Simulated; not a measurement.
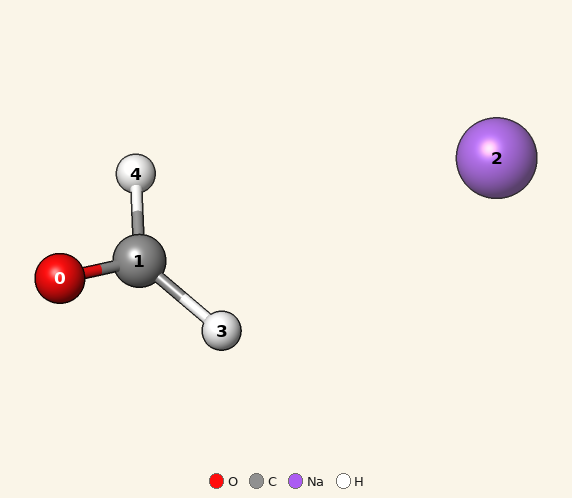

The picture shows the input geometry. Atoms are numbered from 0, in the order of the input.

The calculation was set up as follows.

```yaml
crystal:
  periodic: [false, false, false]
  atoms:
    - {symbol: O, position_ang: [1.680430, -0.240528, 0.562144]}
    - {symbol: C, position_ang: [0.767197, -0.150783, 0.288870]}
    - {symbol: Na, position_ang: [-3.080300, 0.603218, -1.158104]}
    - {symbol: H, position_ang: [0.496631, -0.743049, -0.657956]}
    - {symbol: H, position_ang: [0.136043, 0.531142, 0.965046]}
basis:
  gaussian: {orbitals: def2-SVPD}
total_charge: -1
hamiltonian: {xc: pbe, dispersion: d4}
relax: {f_tol: 0.03, max_steps: 250}
```

Command:

```sh
dft run in.yaml --threads 2 --pin off --events-out ev --progress --plain --max-ram 4352MiB
```

What the program printed (its end):

```
677 factors; their error is unknown
mean field -7522.02907087 eV, -276.4294697402 hartree, gradient 1.0e-5 eV, S^2 0.000000; 2 other end points of the search recorded, 0 dependent functions left out
the calculation of the forces begins
reference -7522.02911482 eV, -276.4294713550 hartree; 14, 14 occupied and 63, 63 virtual orbitals, 677 factors
Total energy: -7522.16616348 eV, -276.4345078007 hartree
Atom 0 at     1.613860     0.427077     0.023285 Å, force     0.017249     0.005569    -0.000502 eV/Å
Atom 1 at     0.554909    -0.179093     0.263914 Å, force    -0.021855     0.003312    -0.007330 eV/Å
Atom 2 at    -2.260966     0.720490    -1.068074 Å, force     0.002944    -0.000974     0.001422 eV/Å
Atom 3 at     0.209476    -1.061520    -0.344843 Å, force     0.000631    -0.003447     0.003903 eV/Å
Atom 4 at    -0.117278     0.093046     1.125717 Å, force     0.001031    -0.004459     0.002508 eV/Å
Dipole moment:     1.108391    -0.416582     0.573356 e Å
```

Run time: the run behind this (5 atoms in its input) took 28 s (wall time) on 2 threads of Intel Xeon Platinum 8259CL. The host was shared, and the program was a development build.
